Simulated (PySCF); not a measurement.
**doublet SnSe+ at 6 levels**

Aim: a comparison of 6 runs (U-r2SCAN/STO-3G, U-wB97X-V/STO-3G, UM06-2X/STO-3G, UPBE/STO-3G, UPBE0/STO-3G, UMP2/STO-3G) of doublet SnSe+. The job is set up through a Python script.

The calculation is run with PySCF 2.14.0.

2 further runs of the same task are left out: 2 set aside as unsound or not needed.

### Step 1. The structure to begin with

The species is SnSe+ (2 atoms), meant as a doublet with charge +1. As SMILES of the parent species, `[Se][Sn]`. The coordinates come from a PBE0-D4/def2-TZVP relaxation. That shape belongs to the parent species and isn't relaxed for this state.

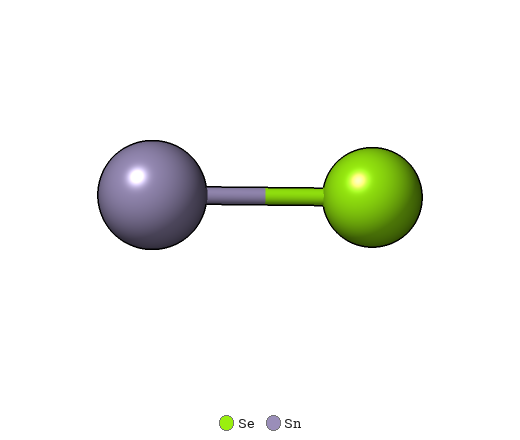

Viewed from a chosen angle; selenium green, tin purple.

### Step 2. A single-point energy at U-r2SCAN/STO-3G (run 1)

File calc.py:

```python
from pyscf import gto, dft

mol = gto.M(
    atom='''
Se       0.000000       0.000000       0.006530
Sn       0.000000       0.000000       2.331810
''',
    charge=1,
    max_memory=1860,
    spin=1,
    basis='sto-3g',
    verbose=4,
)

calc0 = dft.UKS(mol)
calc0.xc = 'r2scan'
calc0.conv_tol = 1e-10
calc0.grids.level = 5
calc0.kernel()
if not calc0.converged:
    calc0 = calc0.newton().run(calc0.mo_coeff, calc0.mo_occ)

e_final = calc0.e_tot
print('Final energy', e_final)
```

Started as:

```
$ OMP_NUM_THREADS=1 python calc.py
```

The log of the run:

```text
PySCF version 2.14.0

[... 54 lines left out ...]
WARN: HOMO -0.66494810705909 >= LUMO -0.664948107059098
[... 50 lines left out ...]
converged SCF energy = -8340.2461066848  <S^2> = 0.7701783  2S+1 = 2.0200775
Final energy -8340.246106684805
```

It took 11 s on 1 thread of Arm Neoverse V1, shared host; peak memory 0.27 GiB.

### Step 3. A single-point energy at U-wB97X-V/STO-3G (run 2)

File start.xyz:

```xyz
2
SeSn
Se     0.000000     0.000000     0.006530
Sn     0.000000     0.000000     2.331810
```

File input.py:

```python
from pyscf import gto, dft

system = gto.Mole()
system.atom = 'start.xyz'
system.basis = 'sto-3g'
system.verbose = 3
system.charge = 1
system.spin = 1
system.max_memory = 1860
system.build()

myscf = dft.UKS(system, xc='wb97x-v')
myscf.grids.level = 5
myscf.conv_tol = 1e-10
myscf.nlcgrids.level = 1
myscf.kernel()
if not myscf.converged:
    myscf = myscf.newton().run(myscf.mo_coeff, myscf.mo_occ)

etot = myscf.e_tot
print('Final energy', etot)
```

Started as:

```
$ OMP_NUM_THREADS=1 python input.py
```

The log of the run:

```text
WARN: HOMO -0.681794901526496 >= LUMO -0.681794901526501

converged SCF energy = -8339.50774307933  <S^2> = 0.76354249  2S+1 = 2.0134969
Final energy -8339.507743079326
```

Wall time 19 s (1 thread of Arm Neoverse V1, shared host); peak memory 0.26 GiB.

Runs 3 to 4 aren't shown in full; the table further down has their settings and results.

### Step 4. A single-point energy at UPBE0/STO-3G (run 5)

File job.py:

```python
from pyscf import gto, dft

molecule = gto.Mole()
molecule.atom = '''
Se   0.000000   0.000000   0.006530
Sn   0.000000   0.000000   2.331810
'''
molecule.spin = 1
molecule.charge = 1
molecule.basis = 'sto-3g'
molecule.max_memory = 1860
molecule.verbose = 3
molecule.build()

myscf = dft.UKS(molecule, xc='pbe0')
myscf.grids.level = 5
myscf.conv_tol = 1e-10
myscf.kernel()
if not myscf.converged:
    myscf = myscf.newton().run(myscf.mo_coeff, myscf.mo_occ)

energy = myscf.e_tot
print('E = %.10f Eh' % energy)
```

Started as:

```
$ OMP_NUM_THREADS=1 python job.py
```

The log of the run:

```text
WARN: HOMO -0.670177299730685 >= LUMO -0.670177299730666

converged SCF energy = -8339.48431219376  <S^2> = 0.76632873  2S+1 = 2.0162626
E = -8339.4843121938 Eh
```

Run time: 4.2 s. Hardware: 1 thread of Arm Neoverse V1, shared host; peak memory 0.25 GiB.

### Step 5. A single-point energy at UMP2/STO-3G (run 6)

File start.xyz:

```xyz
2

Se     0.000000     0.000000     0.006530
Sn     0.000000     0.000000     2.331810
```

File job.py:

```python
from pyscf import gto, scf, mp

mol = gto.Mole()
mol.atom = 'start.xyz'
mol.max_memory = 1860
mol.spin = 1
mol.verbose = 3
mol.basis = 'sto-3g'
mol.charge = 1
mol.build()

mf = scf.UHF(mol)
mf.conv_tol = 1e-10
mf.kernel()
if not mf.converged:
    mf = mf.newton().run(mf.mo_coeff, mf.mo_occ)

pt = mp.MP2(mf, frozen=27).run()
etot = pt.e_tot
print('E(%s) = %.9f' % ('MP2', etot))
```

Started as:

```
$ OMP_NUM_THREADS=1 python job.py
```

The log of the run:

```text
SCF not converged.
SCF energy = -8336.66422933845 after 50 cycles  <S^2> = 0.80330838  2S+1 = 2.0526163
converged SCF energy = -8336.67434772844  <S^2> = 1.6395941  2S+1 = 2.7492502
E(UMP2) = -8336.71712314758  E_corr = -0.0427754191401921
E(SCS-UMP2) = -8336.71211009011  E_corr = -0.0377623616728392
E(MP2) = -8336.717123148
```

Run time: 1.7 s. Hardware: 1 thread of Arm Neoverse V1, shared host; peak memory 0.12 GiB.

### Step 6. The series

| run | level | nlc grid | integration grid | energy (Eh) | HOMO energy (eV) | LUMO energy (eV) | ⟨S²⟩ | wall time |
| --- | --- | --- | --- | --- | --- | --- | --- | --- |
| 1 | U-r2SCAN/STO-3G | – | 5 | -8340.246107 | -10.61 | -9.90 | 0.770 | 11 s |
| 2 | U-wB97X-V/STO-3G | 1 | 5 | -8339.507743 | -13.35 | -7.44 | 0.764 | 19 s |
| 3 | UM06-2X/STO-3G | – | 5 | -8340.182049 | -12.28 | -8.30 | 0.829 | 12 s |
| 4 | UPBE/STO-3G | – | 5 | -8338.951069 | -10.47 | -10.19 | 0.758 | 4.2 s |
| 5 | UPBE0/STO-3G | – | 5 | -8339.484312 | -11.37 | -9.35 | 0.766 | 4.2 s |
| 6 | UMP2/STO-3G | – | – | -8336.717123 | -12.56 | -4.41 | 1.640 | 1.7 s |

### Step 7. Results

| quantity | value |
| --- | --- |
| run 6: total energy | -8336.71712 Eh |
| run 6: HOMO energy (Hartree–Fock orbitals) (highest over α and β) | -12.56 eV |
| run 6: LUMO energy (Hartree–Fock orbitals) (lowest over α and β) | -4.41 eV |
| run 6: correlation energy (27 core orbitals frozen) | -42.8 mEh |
| run 6: ⟨S²⟩ of the reference determinant | 1.640 |

Totals of different functionals can't be ranked against each other. In runs 1, 2, 3, 4, 5, 6 the basis is minimal, so the values are rough. In runs 1, 2, 3, 4, 5, 6 relativity is left out where basis or elements ask for it. Spin contamination of the reference: run 6 ⟨S²⟩ = 1.64. Where it is this large, the reference is a mixture of spin states, and values that rest on it are in doubt. All runs together took 51 s, the longest 19 s.
